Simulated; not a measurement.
## Geometry relaxation, with input and output: C$_{2}$H$_{7}$NOSi (part 1 of 2)

The run: geometry relaxation of C$_{2}$H$_{7}$NOSi, SMILES C=C(O)N[SiH3]. Method and program: RKS revPBE-D4/STO-3G.

It belongs to a series of runs on one base structure; here: start relaxed. Figures and captions count atoms from 1; the log counts them from 0 in places.

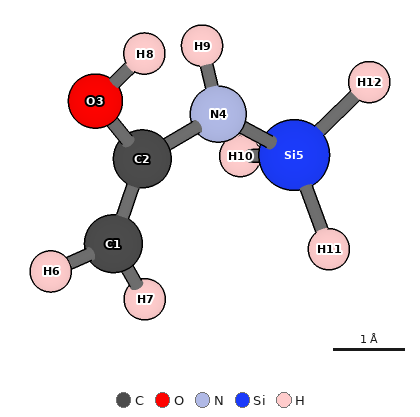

Fig. 1: The starting structure (ball-and-stick view, seen at a tilt; atoms are numbered from 1 in the order of the input).

## Input
```yaml
crystal:
  periodic: [false, false, false]
  atoms:
    - { symbol: C, position_ang: [-1.6004, 0.5463, 0.4331] }
    - { symbol: C, position_ang: [-0.6471, -0.2247, 0.7471] }
    - { symbol: O, position_ang: [-0.8188, -0.9756, 1.8688] }
    - { symbol: "N", position_ang: [0.6076, -0.4166, 0.0819] }
    - { symbol: Si, position_ang: [1.2528, 0.2563, -1.2951] }
    - { symbol: H, position_ang: [-2.5324, 0.6607, 1.0478] }
    - { symbol: H, position_ang: [-1.6058, 1.2196, -0.4575] }
    - { symbol: H, position_ang: [-0.256, -1.7775, 1.6961] }
    - { symbol: H, position_ang: [1.2652, -0.6903, 0.7761] }
    - { symbol: H, position_ang: [1.7611, 1.6029, -0.8783] }
    - { symbol: H, position_ang: [0.2468, 0.3469, -2.351] }
    - { symbol: H, position_ang: [2.4038, -0.6033, -1.6351] }
basis:
  gaussian: { orbitals: STO-3G }
hamiltonian:
  xc: revpbe
  dispersion: d4
relax:
  f_tol: 0.02
  max_steps: 40
scf:
  lower_state_search: "off"
output:
  orbitals: {}
```

Hardware: 1 thread of Arm Neoverse V1, 24 GiB of memory available, shared host.

Launch command:
```bash
dft run input.yaml --threads 1 --pin off --max-ram 2048MiB --backend cpu --events-out ev --progress --plain --runs-dir out
```

## What the program printed
```
The last accepted step is kept in [file] (removed where the run ends without a failure and the disk answers)
Engine: dft, aarch64-unknown-linux-gnu
Functional definition: revPBE
  parameter kappa = 1.245
  parameter beta = 0.06672455060314922
  exchange = pbe_x(kappa = kappa, mu = beta*pi^2/3)
  correlation = pbe_c(beta = beta)
these checks for a lower state are left out or cut short: stability, starts, cluster_reference, orbital_swaps, neighbouring_geometries, increment
527 factors; integrals over basis functions are off by at most 1.4e-5 eV
mean field evaluation 1: about -13430.3023 eV, gradient 2.8e1 eV
mean field evaluation 2: about -13428.4567 eV, gradient 3.8e1 eV
mean field evaluation 4: about -13432.6892 eV, gradient 1.9e0 eV
mean field evaluation 8: about -13432.5873 eV, gradient 4.2e-2 eV
mean field evaluation 16: about -13432.5873 eV, gradient 1.6e-6 eV
mean field -13432.58726978 eV, -493.6384772297 hartree, gradient 1.6e-6 eV, S^2 0.000000; 0 other end points of the search recorded, 0 dependent functions left out
the calculation of the forces begins
reference -13432.58729941 eV, -493.6384783187 hartree; 24, 24 occupied and 12, 12 virtual orbitals, 527 factors
relax step   1: F+E_penalty+E_count = -13433.39664521 eV  Δ(F+E_penalty+E_count) = +0.000e0 eV  max|allowed force component| = 6.822e0 eV/Å  Δτ_max = 0.0000 Å  (14 SCF iters, accepted)
these checks for a lower state are left out or cut short: stability, starts, cluster_reference, orbital_swaps, neighbouring_geometries, increment
527 factors; integrals over basis functions are off by at most 1.3e-5 eV
mean field -13433.53598244 eV, -493.6733417769 hartree, gradient 3.3e-6 eV, S^2 0.000000; 0 other end points of the search recorded, 0 dependent functions left out
the calculation of the forces begins
reference -13433.53601218 eV, -493.6733428699 hartree; 24, 24 occupied and 12, 12 virtual orbitals, 527 factors
relax step   2: F+E_penalty+E_count = -13434.32413177 eV  Δ(F+E_penalty+E_count) = -9.275e-1 eV  max|allowed force component| = 1.447e0 eV/Å  Δτ_max = 0.1945 Å  (19 SCF iters, accepted)
these checks for a lower state are left out or cut short: stability, starts, cluster_reference, orbital_swaps, neighbouring_geometries, increment
527 factors; integrals over basis functions are off by at most 1.7e-5 eV
mean field -13433.65152285 eV, -493.6775878088 hartree, gradient 3.2e-6 eV, S^2 0.000000; 0 other end points of the search recorded, 0 dependent functions left out
the calculation of the forces begins
reference -13433.65155255 eV, -493.6775889001 hartree; 24, 24 occupied and 12, 12 virtual orbitals, 527 factors
relax step   3: F+E_penalty+E_count = -13434.43836087 eV  Δ(F+E_penalty+E_count) = -1.142e-1 eV  max|allowed force component| = 5.710e-1 eV/Å  Δτ_max = 0.1118 Å  (19 SCF iters, accepted)
these checks for a lower state are left out or cut short: stability, starts, cluster_reference, orbital_swaps, neighbouring_geometries, increment
528 factors; integrals over basis functions are off by at most 2.5e-5 eV
mean field evaluation 32: about -13433.7773 eV, gradient 2.3e-1 eV
mean field -13433.64925430 eV, -493.6775044409 hartree, gradient 3.4e-6 eV, S^2 0.000000; 0 other end points of the search recorded, 0 dependent functions left out
the calculation of the forces begins
reference -13433.64928352 eV, -493.6775055148 hartree; 24, 24 occupied and 12, 12 virtual orbitals, 528 factors
relax step   4: F+E_penalty+E_count = -13434.44873479 eV  Δ(F+E_penalty+E_count) = -1.037e-2 eV  max|allowed force component| = 7.114e-1 eV/Å  Δτ_max = 0.1794 Å  (19 SCF iters, accepted)
these checks for a lower state are left out or cut short: stability, starts, cluster_reference, orbital_swaps, neighbouring_geometries, increment
528 factors; integrals over basis functions are off by at most 2.8e-5 eV
mean field -13433.69788030 eV, -493.6792914135 hartree, gradient 2.5e-6 eV, S^2 0.000000; 0 other end points of the search recorded, 0 dependent functions left out
the calculation of the forces begins
reference -13433.69790970 eV, -493.6792924940 hartree; 24, 24 occupied and 12, 12 virtual orbitals, 528 factors
relax step   5: F+E_penalty+E_count = -13434.49466521 eV  Δ(F+E_penalty+E_count) = -4.593e-2 eV  max|allowed force component| = 3.010e-1 eV/Å  Δτ_max = 0.0865 Å  (20 SCF iters, accepted)
these checks for a lower state are left out or cut short: stability, starts, cluster_reference, orbital_swaps, neighbouring_geometries, increment
528 factors; integrals over basis functions are off by at most 2.9e-5 eV
mean field -13433.70636581 eV, -493.6796032502 hartree, gradient 3.0e-6 eV, S^2 0.000000; 0 other end points of the search recorded, 0 dependent functions left out
the calculation of the forces begins
reference -13433.70639523 eV, -493.6796043314 hartree; 24, 24 occupied and 12, 12 virtual orbitals, 528 factors
relax step   6: F+E_penalty+E_count = -13434.50580746 eV  Δ(F+E_penalty+E_count) = -1.114e-2 eV  max|allowed force component| = 1.931e-1 eV/Å  Δτ_max = 0.0883 Å  (18 SCF iters, accepted)
these checks for a lower state are left out or cut short: stability, starts, cluster_reference, orbital_swaps, neighbouring_geometries, increment
528 factors; integrals over basis functions are off by at most 2.7e-5 eV
mean field -13433.71264062 eV, -493.6798338452 hartree, gradient 2.4e-6 eV, S^2 0.000000; 0 other end points of the search recorded, 0 dependent functions left out
the calculation of the forces begins
reference -13433.71267027 eV, -493.6798349349 hartree; 24, 24 occupied and 12, 12 virtual orbitals, 528 factors
relax step   7: F+E_penalty+E_count = -13434.51207594 eV  Δ(F+E_penalty+E_count) = -6.268e-3 eV  max|allowed force component| = 1.915e-1 eV/Å  Δτ_max = 0.1039 Å  (19 SCF iters, accepted)
these checks for a lower state are left out or cut short: stability, starts, cluster_reference, orbital_swaps, neighbouring_geometries, increment
528 factors; integrals over basis functions are off by at most 3.0e-5 eV
mean field evaluation 64: about -13433.7119 eV, gradient 1.5e-6 eV
mean field -13433.71187033 eV, -493.6798055376 hartree, gradient 2.6e-6 eV, S^2 0.000000; 0 other end points of the search recorded, 0 dependent functions left out
the calculation of the forces begins
reference -13433.71190003 eV, -493.6798066291 hartree; 24, 24 occupied and 12, 12 virtual orbitals, 528 factors
relax step   8: F+E_penalty+E_count = -13434.51376112 eV  Δ(F+E_penalty+E_count) = -1.685e-3 eV  max|allowed force component| = 6.945e-2 eV/Å  Δτ_max = 0.0712 Å  (20 SCF iters, accepted)
these checks for a lower state are left out or cut short: stability, starts, cluster_reference, orbital_swaps, neighbouring_geometries, increment
528 factors; integrals over basis functions are off by at most 2.9e-5 eV
mean field -13433.71313691 eV, -493.6798520838 hartree, gradient 2.6e-6 eV, S^2 0.000000; 0 other end points of the search recorded, 0 dependent functions left out
the calculation of the forces begins
reference -13433.71316660 eV, -493.6798531749 hartree; 24, 24 occupied and 12, 12 virtual orbitals, 528 factors
relax step   9: F+E_penalty+E_count = -13434.51433276 eV  Δ(F+E_penalty+E_count) = -5.716e-4 eV  max|allowed force component| = 3.033e-2 eV/Å  Δτ_max = 0.0126 Å  (21 SCF iters, accepted)
these checks for a lower state are left out or cut short: stability, starts, cluster_reference, orbital_swaps, neighbouring_geometries, increment
528 factors; integrals over basis functions are off by at most 2.9e-5 eV
mean field -13433.71319450 eV, -493.6798542000 hartree, gradient 4.6e-6 eV, S^2 0.000000; 0 other end points of the search recorded, 0 dependent functions left out
the calculation of the forces begins
reference -13433.71322416 eV, -493.6798552902 hartree; 24, 24 occupied and 12, 12 virtual orbitals, 528 factors
relax step  10: F+E_penalty+E_count = -13434.51441716 eV  Δ(F+E_penalty+E_count) = -8.439e-5 eV  max|allowed force component| = 2.127e-2 eV/Å  Δτ_max = 0.0119 Å  (14 SCF iters, accepted)
these checks for a lower state are left out or cut short: stability, starts, cluster_reference, orbital_swaps, neighbouring_geometries, increment
528 factors; integrals over basis functions are off by at most 2.9e-5 eV
mean field -13433.71337328 eV, -493.6798607699 hartree, gradient 5.1e-6 eV, S^2 0.000000; 0 other end points of the search recorded, 0 dependent functions left out
the calculation of the forces begins
reference -13433.71340293 eV, -493.6798618596 hartree; 24, 24 occupied and 12, 12 virtual orbitals, 528 factors
relax step  11: F+E_penalty+E_count = -13434.51447086 eV  Δ(F+E_penalty+E_count) = -5.371e-5 eV  max|allowed force component| = 7.874e-3 eV/Å  Δτ_max = 0.0065 Å  (13 SCF iters, accepted)
```

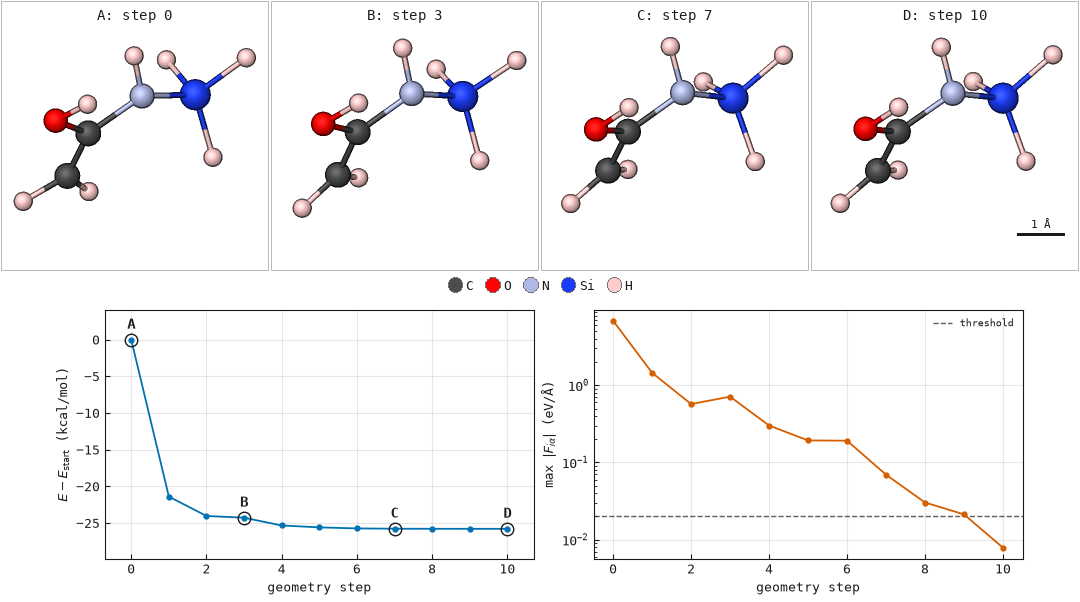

Fig. 2: Frames of the relaxation (ball-and-stick view, seen at a tilt) above the curves, on which the letters mark them (the first geometry is step 0 here and step 1 in the log).

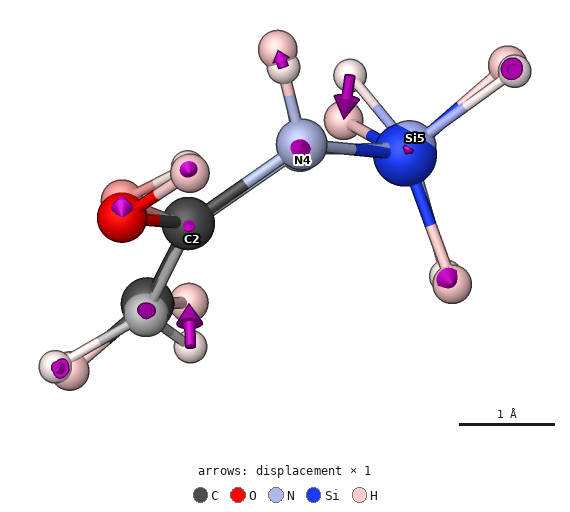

Fig. 3: Start (faint) and end (solid) with the displacements as pink arrows, at true length (ball-and-stick view, seen at a tilt). The two geometries are laid on each other by the best rigid fit. After 10 geometry steps the energy has fallen by 25.8 kcal/mol. The largest force component goes from 6.8 to 0.0079 eV/Å. The atom that moves furthest after the best rigid fit is H7 (0.51 Å). By element the largest moves are H 0.51 Å, O 0.26 Å, N 0.23 Å, C 0.20 Å, Si 0.09 Å. Among the contacts that change: N4–Si5 1.663 → 1.789 Å, C1–C2 1.266 → 1.364 Å, C2–O3 1.361 → 1.434 Å, N4–H9 0.995 → 1.059 Å. Among the angles that change: C2–N4–Si5 132.1° → 119.0°, N4–Si5–H10 105.4° → 113.6°, H6–C1–H7 111.8° → 117.8°. (Atoms are counted from 1 in the order of the input.)

```
Total energy: -13434.51450051 eV, -493.7093016529 hartree
Atom 0 at    -1.478873     0.707234     0.403876 Å, force    -0.000932     0.002641     0.004300 eV/Å
Atom 1 at    -0.624540    -0.280157     0.799105 Å, force     0.002138     0.005096     0.006651 eV/Å
Atom 2 at    -0.993122    -1.159059     1.870177 Å, force    -0.002020     0.001215    -0.001678 eV/Å
Atom 3 at     0.647849    -0.622979     0.179720 Å, force    -0.007874    -0.001731    -0.004474 eV/Å
Atom 4 at     1.162496     0.255962    -1.291531 Å, force     0.004366    -0.003683     0.004829 eV/Å
Atom 5 at    -2.486701     0.776492     0.832215 Å, force     0.001779    -0.002782    -0.003964 eV/Å
Atom 6 at    -1.179883     1.467684    -0.327619 Å, force    -0.000283    -0.001730    -0.001079 eV/Å
Atom 7 at    -0.316476    -1.935433     1.721480 Å, force     0.001499    -0.000912    -0.002620 eV/Å
Atom 8 at     1.404716    -0.667908     0.919484 Å, force     0.004016    -0.000560     0.003243 eV/Å
Atom 9 at     1.319484     1.696659    -1.087864 Å, force    -0.002909     0.003267    -0.000297 eV/Å
Atom 10 at     0.168152     0.017406    -2.326979 Å, force    -0.002343     0.000150    -0.002091 eV/Å
Atom 11 at     2.453697    -0.311202    -1.658164 Å, force     0.002562    -0.000972    -0.002820 eV/Å
Dipole moment:     0.486292    -0.085186    -0.076163 e Å
Checks for a lower state left out: stability, starts, cluster_reference, orbital_swaps, neighbouring_geometries, increment
```

The revPBE-D4/STO-3G relaxation behind this (12 atoms in its input) took 24 s on one thread of Arm Neoverse V1. The machine was shared, so the time is rough. The program was a development build.
